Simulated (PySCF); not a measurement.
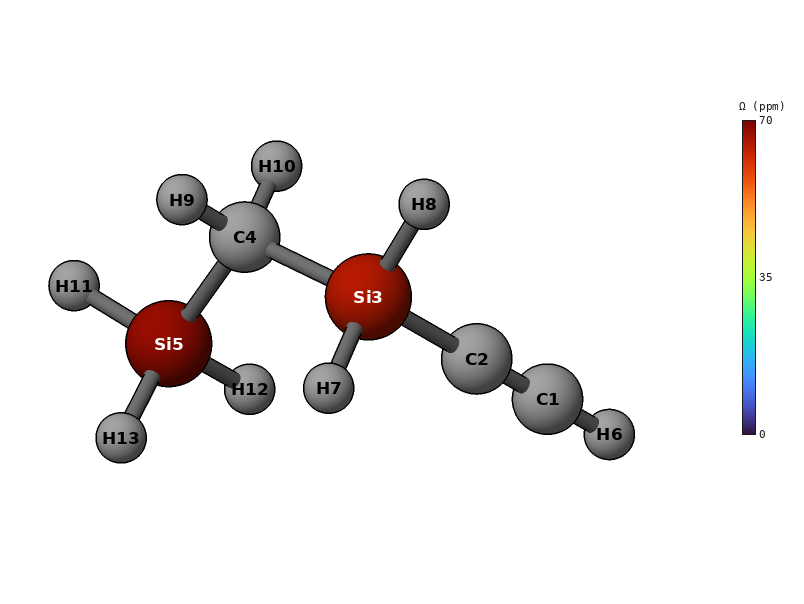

The Si atoms are coloured by the span of their shielding tensor. Geometry: an end point of a reaction path computed with GFN2-xTB. Level of theory: GIAO PBE0/pcSseg-1 NMR shielding, non-relativistic, gas phase (PySCF 2.14.0). Principal shieldings σ11 ≤ σ22 ≤ σ33, span Ω = σ33 − σ11, skew κ = 3(σiso − σ22)/Ω.

Give the shielding tensors of the Si atoms.

| atom | σ11 | σ22 | σ33 | σiso | Ω | κ |
| --- | --- | --- | --- | --- | --- | --- |
| Si3 | 390.5 | 399.5 | 455.5 | 415.2 | 65.0 | 0.72 |
| Si5 | 399.0 | 405.3 | 466.6 | 423.6 | 67.6 | 0.81 |

Shieldings and span in ppm.

The PBE0/pcSseg-1 NMR shielding run behind this (13 atoms in its input) took 18 s on one thread of Arm Neoverse N1, with a peak memory of 0.76 GiB. The host was shared, so the time is rough.
